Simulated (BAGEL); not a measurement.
**HF/6-31G(d) (density fitting with qzvpp-jkfit, spherical functions) run of CuNH3Cl (SMILES [NH3]->[Cu][Cl])**

What is the energy change on altering one bond length of CuNH3Cl at HF/6-31G* (density fitting with qzvpp-jkfit, spherical functions)? 

The calculation is run with BAGEL 1.2.2.

6 further runs of the same task are left out: 6 that didn't finish.

### Step 1. The system as given

CuNH3Cl has 6 atoms, charge 0, and is taken as a singlet. SMILES: `[NH3]->[Cu][Cl]`. The shape comes from GFN2-xTB, which is rough for such elements, and wasn't checked as a minimum.

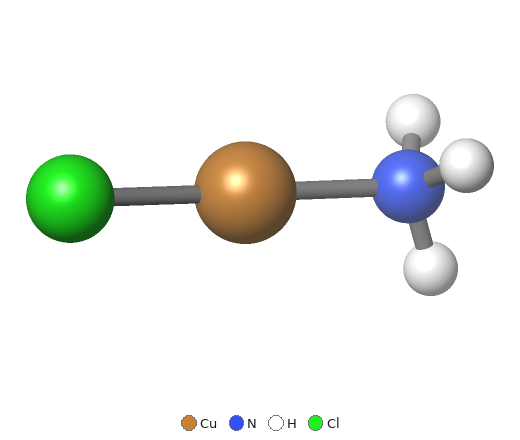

The structure, seen from a chosen angle (copper orange, nitrogen blue, hydrogen white, chlorine green).

### Step 2. A single-point energy at HF/6-31G(d) (density fitting with qzvpp-jkfit, spherical functions)

Contents of calc.json:

```json
{ "bagel": [

{
  "title": "molecule",
  "basis": "6-31gs.json",
  "df_basis": "qzvpp-jkfit",
  "angstrom": true,
  "geometry": [
    { "atom": "Cu", "xyz": [      -0.013220,       0.007560,      -1.101800 ] },
    { "atom": "N", "xyz": [       0.001570,      -0.001220,       0.809460 ] },
    { "atom": "H", "xyz": [      -0.411340,       0.858800,       1.157820 ] },
    { "atom": "H", "xyz": [       0.961850,      -0.072200,       1.133760 ] },
    { "atom": "H", "xyz": [      -0.531890,      -0.796570,       1.148850 ] },
    { "atom": "Cl", "xyz": [      -0.006980,       0.003620,      -3.148090 ] }
  ]
},

{
  "title": "hf"
},

{
  "title": "print",
  "file": "orbitals.molden",
  "orbitals": true
}

]}
```

The basis set 6-31G* is read from a file made from the Basis Set Exchange's data (not shown).

On the command line:

```sh
$ BAGEL_NUM_THREADS=1 BAGEL calc.json > calc.out
```

The log of the run:

```text
* using 1 threads per process

  ===============================================================
  ===============================================================

  *** Geometry ***

  { "atom" : "Cu", "xyz" : [     -0.024982,      0.014286,     -2.082100 ] },
  { "atom" : "N", "xyz" : [      0.002967,     -0.002305,      1.529658 ] },
  { "atom" : "H", "xyz" : [     -0.777320,      1.622897,      2.187963 ] },
  { "atom" : "H", "xyz" : [      1.817633,     -0.136438,      2.142496 ] },
  { "atom" : "H", "xyz" : [     -1.005126,     -1.505299,      2.171012 ] },
  { "atom" : "Cl", "xyz" : [     -0.013190,      0.006841,     -5.949028 ] },

  Number of auxiliary basis functions:      523

  Since a DF basis is specified, we compute 2- and 3-index integrals:
    o Being stored without compression. Storage requirement is 0.022 GB

  Number of basis functions:       72
  Number of electrons      :       56

    * METHOD: MOLECULE                             0.68

  *** RHF ***

  === Nuclear Repulsion ===
   236.4681224465

      * DIIS with orbital gradients will be used.

  === RHF iteration (6-31gs.json) ===
      0      -2153.93400758          0.03484676           0.14
      1      -2153.47841533          0.05254399           0.13
      2      -2154.37062951          0.00521563           0.15
      3      -2154.38223340          0.00145123           0.14
      4      -2154.38391812          0.00043642           0.11
      5      -2154.38426007          0.00021198           0.13
      6      -2154.38432397          0.00010443           0.17
      7      -2154.38433889          0.00004419           0.18
      8      -2154.38434172          0.00000814           0.12
      9      -2154.38434182          0.00000564           0.11
     10      -2154.38434185          0.00000128           0.13
     11      -2154.38434185          0.00000033           0.17
     12      -2154.38434185          0.00000011           0.15
     13      -2154.38434185          0.00000007           0.14
     14      -2154.38434185          0.00000002           0.18
     15      -2154.38434185          0.00000001           0.14
    * SCF iteration converged.

    * Permanent dipole moment:
           (   -0.008088,     0.003592,    -3.790500) a.u.

    * METHOD: HF                                   2.89

    * METHOD: PRINT                                0.01

  ===============================================================
```

Wall time 4.2 s (1 thread of Intel Xeon at 2.50GHz (Skylake/Cascade Lake), shared host).

### Step 3. The distorted shape at the same level

Contents of job.json:

```json
{ "bagel" : [

{
  "title" : "molecule",
  "basis" : "6-31gs.json",
  "df_basis" : "qzvpp-jkfit",
  "angstrom" : true,
  "geometry" : [
    { "atom" : "Cu", "xyz" : [       0.110651,      -0.250441,      -1.206306 ] },
    { "atom" : "N", "xyz" : [       0.125441,      -0.259221,       0.704954 ] },
    { "atom" : "H", "xyz" : [      -0.411340,       0.858800,       1.157820 ] },
    { "atom" : "H", "xyz" : [       1.085721,      -0.330201,       1.029254 ] },
    { "atom" : "H", "xyz" : [      -0.408019,      -1.054571,       1.044344 ] },
    { "atom" : "Cl", "xyz" : [       0.116891,      -0.254381,      -3.252596 ] }
  ]
},

{
  "title" : "hf",
  "charge" : 0
},

{
  "title" : "print",
  "file" : "orbitals.molden",
  "orbitals" : true
}

]}
```

The basis set 6-31G* is read from a file made from the Basis Set Exchange's data (not shown).

On the command line:

```sh
$ BAGEL_NUM_THREADS=1 BAGEL job.json > job.out
```

The log of the run:

```text
* using 1 threads per process

  ===============================================================
  ===============================================================

  *** Geometry ***

  { "atom" : "Cu", "xyz" : [      0.209100,     -0.473265,     -2.279588 ] },
  { "atom" : "N", "xyz" : [      0.237049,     -0.489857,      1.332170 ] },
  { "atom" : "H", "xyz" : [     -0.777320,      1.622897,      2.187963 ] },
  { "atom" : "H", "xyz" : [      2.051715,     -0.623989,      1.945008 ] },
  { "atom" : "H", "xyz" : [     -0.771044,     -1.992850,      1.973524 ] },
  { "atom" : "Cl", "xyz" : [      0.220892,     -0.480710,     -6.146516 ] },

  Number of auxiliary basis functions:      523

  Since a DF basis is specified, we compute 2- and 3-index integrals:
    o Being stored without compression. Storage requirement is 0.022 GB

  Number of basis functions:       72
  Number of electrons      :       56

    * METHOD: MOLECULE                             0.64

  *** RHF ***

  === Nuclear Repulsion ===
   234.9566577594

      * DIIS with orbital gradients will be used.

  === RHF iteration (6-31gs.json) ===
      0      -2153.87092320          0.03509988           0.12
      1      -2152.84045096          0.06562304           0.12
      2      -2154.30843183          0.00714044           0.12
      3      -2154.32939504          0.00227905           0.11
      4      -2154.33297035          0.00069201           0.13
      5      -2154.33373376          0.00036290           0.13
      6      -2154.33391158          0.00016979           0.13
      7      -2154.33395707          0.00007583           0.13
      8      -2154.33396620          0.00001535           0.13
      9      -2154.33396665          0.00000485           0.12
     10      -2154.33396669          0.00000227           0.13
     11      -2154.33396670          0.00000122           0.17
     12      -2154.33396670          0.00000067           0.16
     13      -2154.33396670          0.00000035           0.16
     14      -2154.33396670          0.00000021           0.16
     15      -2154.33396670          0.00000007           0.16
     16      -2154.33396670          0.00000004           0.16
     17      -2154.33396670          0.00000002           0.17
     18      -2154.33396670          0.00000001           0.19
    * SCF iteration converged.

    * Permanent dipole moment:
           (    0.032041,    -0.080059,    -3.821142) a.u.

    * METHOD: HF                                   3.22

    * METHOD: PRINT                                0.01

  ===============================================================
```

It took 4.5 s on 1 thread of Intel Xeon at 2.50GHz (Skylake/Cascade Lake), shared host.

### Step 4. Outcome

At HF/6-31G* (density fitting with qzvpp-jkfit, spherical functions):

```
                                                         quantity           value
                                        first shape: total energy  -2154.38434 Eh
                                       first shape: dipole moment          9.63 D
                                         first shape: HOMO energy        -9.22 eV
                                         first shape: LUMO energy         2.28 eV
                                       first shape: HOMO–LUMO gap        11.50 eV
                                    distorted shape: total energy  -2154.33397 Eh
                                   distorted shape: dipole moment          9.71 D
                                     distorted shape: HOMO energy        -9.18 eV
                                     distorted shape: LUMO energy         1.78 eV
                                   distorted shape: HOMO–LUMO gap        10.96 eV
energy change with the N2–H3 bond stretched from 1.016 to 1.320 Å        1.371 eV
```

With the N2–H3 bond stretched from 1.016 to 1.320 Å the energy rises by 1.37 eV (32 kcal/mol). The first shape isn't relaxed at this level, so the change isn't measured from a minimum.
